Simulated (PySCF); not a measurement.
# Spin–spin coupling calculation of Si3NH9

The run: spin–spin coupling calculation of Si3NH9, SMILES [SiH3]N([SiH3])[SiH3]. Method and program: KT2/6-31++G** indirect spin-spin coupling, non-relativistic, gas phase (PySCF 2.14.0).

The geometry comes from this level: GFN2-xTB. It belongs to a series of runs on one base structure; here: KT2/6-31++G**; damp 0.2. Figures and captions count atoms from 1; the log counts them from 0 in places.

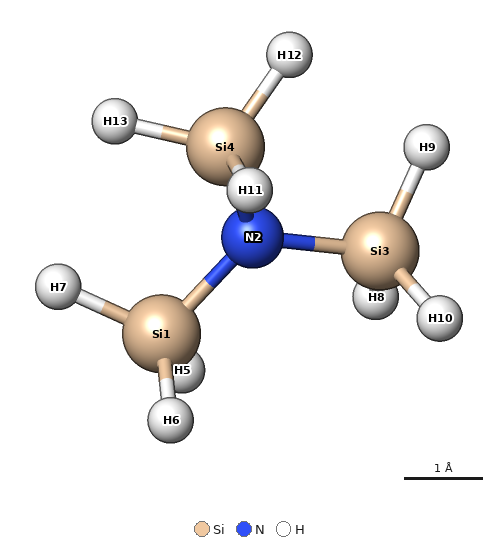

Figure 1. The input geometry (ball-and-stick view, seen at a tilt; atoms are numbered from 1 in the order of the input).

Input
```
{"job": {"kind": "j", "xc": "KT2", "basis": "6-31++G**", "scf": {"damp": 0.2}}, "charge": 0, "multiplicity": 1}
Si     0.290597     1.650175     0.548625
N      0.027366     0.035999    -0.057878
Si    -1.601950    -0.507489    -0.361634
Si     1.315162    -1.136361     0.042857
H     -0.672072     2.531625    -0.108719
H      0.101217     1.689450     2.003512
H      1.660617     2.030229     0.210157
H     -2.348400     0.619530    -0.916547
H     -1.528882    -1.606536    -1.321894
H     -2.230104    -0.965902     0.883032
H      1.355627    -1.739766     1.380068
H      1.057285    -2.162196    -0.965196
H      2.569148    -0.438270    -0.232702
```

The first line tells a small driver script what to run in PySCF; the rest is the geometry in Å.

Run on 1 CPU thread, shared host.

Run as:
```bash
OMP_NUM_THREADS=1 python <driver script> task.json out
```

Output
```
damping 0.20 in the first 6 cycles
final grid: 95120 points
cycle   1  E = -937.0649085834  dE =  4.587e-02  |g| = 5.255e-01  |ddm| = 4.373e+00
cycle   2  E = -936.9661554971  dE =  9.875e-02  |g| = 8.216e-01  |ddm| = 2.260e+00
cycle   3  E = -936.7548039074  dE =  2.114e-01  |g| = 1.270e+00  |ddm| = 3.224e+00
cycle   4  E = -935.8096441647  dE =  9.452e-01  |g| = 2.105e+00  |ddm| = 6.340e+00
cycle   5  E = -934.6932655921  dE =  1.116e+00  |g| = 3.098e+00  |ddm| = 8.716e+00
cycle   6  E = -922.6775843823  dE =  1.202e+01  |g| = 3.745e+00  |ddm| = 2.436e+02
cycle   7  E = -880.7998653620  dE =  4.188e+01  |g| = 1.308e+01  |ddm| = 2.388e+02
cycle   8  E = -906.3965765928  dE = -2.560e+01  |g| = 9.838e+00  |ddm| = 1.815e+01
cycle   9  E = -913.0735960311  dE = -6.677e+00  |g| = 9.127e+00  |ddm| = 4.741e+00
cycle  10  E = -914.5351823025  dE = -1.462e+00  |g| = 8.856e+00  |ddm| = 1.252e+00
cycle  11  E = -919.4725205973  dE = -4.937e+00  |g| = 8.023e+00  |ddm| = 4.594e+00
cycle  12  E = -933.1062503901  dE = -1.363e+01  |g| = 3.870e+00  |ddm| = 8.035e+00
cycle  13  E = -936.3137405719  dE = -3.207e+00  |g| = 1.625e+00  |ddm| = 5.336e+00
cycle  14  E = -936.9588272729  dE = -6.451e-01  |g| = 8.005e-01  |ddm| = 8.566e+00
cycle  15  E = -937.0935534541  dE = -1.347e-01  |g| = 3.993e-01  |ddm| = 2.672e+00
cycle  16  E = -937.1309174919  dE = -3.736e-02  |g| = 5.495e-02  |ddm| = 8.692e-01
cycle  17  E = -937.1318883760  dE = -9.709e-04  |g| = 6.088e-03  |ddm| = 1.609e-01
cycle  18  E = -937.1319028198  dE = -1.444e-05  |g| = 1.437e-03  |ddm| = 3.192e-02
cycle  19  E = -937.1319036630  dE = -8.432e-07  |g| = 6.423e-05  |ddm| = 6.303e-03
cycle  20  E = -937.1319036642  dE = -1.150e-09  |g| = 1.680e-05  |ddm| = 3.103e-04
cycle  21  E = -937.1319036642  dE = -9.186e-11  |g| = 5.388e-06  |ddm| = 6.230e-05
converged SCF energy = -937.1319036642

Indirect spin-spin couplings (Hz)
  i      j    bonds     total        FC       PSO       DSO        SD
  0 Si   1 N    1      8.000     9.454    -1.777     0.055     0.268
  0 Si   2 Si   2      0.673     0.875    -0.116    -0.014    -0.073
  0 Si   3 Si   2      0.679     0.882    -0.117    -0.014    -0.073
  0 Si   4 H    1   -181.080  -181.131     0.816    -0.262    -0.504
  0 Si   5 H    1   -176.653  -176.724     0.813    -0.254    -0.488
  0 Si   6 H    1   -180.914  -180.965     0.817    -0.262    -0.504
  0 Si   7 H    3     -2.837    -2.924     0.067    -0.040     0.060
  0 Si   8 H    3     -6.840    -7.034    -0.075     0.308    -0.039
  0 Si   9 H    3      0.636     0.489     0.019     0.106     0.022
  0 Si  10 H    3      0.633     0.487     0.018     0.106     0.022
  0 Si  11 H    3     -6.832    -7.026    -0.075     0.308    -0.039
  0 Si  12 H    3     -2.835    -2.922     0.068    -0.040     0.060
  1 N    2 Si   1      8.008     9.462    -1.778     0.055     0.268
  1 N    3 Si   1      8.001     9.452    -1.775     0.055     0.269
  1 N    4 H    2     -3.386    -3.417    -0.009     0.031     0.009
  1 N    5 H    2     -2.275    -2.297    -0.032     0.050     0.005
  1 N    6 H    2     -3.389    -3.420    -0.009     0.030     0.009
  1 N    7 H    2     -3.382    -3.413    -0.009     0.031     0.009
  1 N    8 H    2     -3.389    -3.420    -0.009     0.031     0.009
  1 N    9 H    2     -2.278    -2.300    -0.032     0.050     0.005
  1 N   10 H    2     -2.270    -2.292    -0.032     0.050     0.005
  1 N   11 H    2     -3.385    -3.416    -0.009     0.031     0.009
  1 N   12 H    2     -3.379    -3.410    -0.009     0.030     0.009
  2 Si   3 Si   2      0.683     0.885    -0.116    -0.014    -0.073
  2 Si   4 H    3     -2.838    -2.925     0.068    -0.040     0.060
  2 Si   5 H    3      0.635     0.489     0.018     0.106     0.022
  2 Si   6 H    3     -6.825    -7.019    -0.075     0.308    -0.039
  2 Si   7 H    1   -181.066  -181.117     0.817    -0.262    -0.504
  2 Si   8 H    1   -180.881  -180.932     0.817    -0.262    -0.504
  2 Si   9 H    1   -176.588  -176.658     0.813    -0.254    -0.488
  2 Si  10 H    3      0.637     0.490     0.019     0.105     0.022
  2 Si  11 H    3     -2.819    -2.906     0.067    -0.040     0.060
  2 Si  12 H    3     -6.860    -7.054    -0.075     0.308    -0.040
  3 Si   4 H    3     -6.852    -7.046    -0.075     0.308    -0.040
  3 Si   5 H    3      0.638     0.492     0.019     0.105     0.022
  3 Si   6 H    3     -2.824    -2.912     0.067    -0.040     0.060
  3 Si   7 H    3     -6.832    -7.026    -0.075     0.308    -0.039
  3 Si   8 H    3     -2.825    -2.913     0.067    -0.040     0.060
  3 Si   9 H    3      0.635     0.489     0.019     0.105     0.022
  3 Si  10 H    1   -176.735  -176.807     0.814    -0.254    -0.489
  3 Si  11 H    1   -181.088  -181.140     0.818    -0.262    -0.505
  3 Si  12 H    1   -180.986  -181.037     0.817    -0.262    -0.504
  4 H    5 H    2      8.415     9.899     0.528    -2.011         -
  4 H    6 H    2      1.704     3.269     0.503    -2.068         -
  4 H    9 H    4     -0.457    -0.059     0.224    -0.622         -
  4 H   10 H    4     -1.310    -0.341     0.518    -1.487         -
  4 H   11 H    4      1.828     2.577     0.492    -1.241         -
  5 H    6 H    2      8.363     9.841     0.527    -2.005         -
  5 H    7 H    4     -0.462    -0.061     0.225    -0.626         -
  5 H    8 H    4     -1.311    -0.341     0.518    -1.489         -
  5 H   11 H    4     -1.321    -0.350     0.518    -1.489         -
  5 H   12 H    4     -0.451    -0.057     0.222    -0.617         -
  6 H    8 H    4      1.822     2.570     0.492    -1.240         -
  6 H    9 H    4     -1.317    -0.346     0.518    -1.489         -
  6 H   10 H    4     -0.462    -0.060     0.226    -0.627         -
  7 H    8 H    2      1.694     3.258     0.503    -2.067         -
  7 H    9 H    2      8.379     9.862     0.527    -2.010         -
  7 H   10 H    4     -1.324    -0.353     0.518    -1.488         -
  7 H   12 H    4      1.838     2.587     0.492    -1.242         -
  8 H    9 H    2      8.333     9.813     0.527    -2.007         -
  8 H   10 H    4     -0.453    -0.055     0.223    -0.621         -
  9 H   11 H    4     -0.455    -0.056     0.224    -0.624         -
  9 H   12 H    4     -1.319    -0.350     0.518    -1.487         -
 10 H   11 H    2      8.431     9.916     0.528    -2.013         -
 10 H   12 H    2      8.382     9.865     0.527    -2.010         -
 11 H   12 H    2      1.711     3.278     0.503    -2.070         -
```

Summary

```tsv
quantity	value
outcome	converged
total energy	−937.131904 hartree
HOMO	−6.26 eV
LUMO	−1.38 eV
dipole moment	0.00 D
wall time	27 s
peak memory	0.48 GiB
```

Notes

Settings chosen away from the usual ones: KT2/6-31++G**; damp 0.2.

Hardware used: one thread of Arm Neoverse V2. The machine was shared with other jobs.
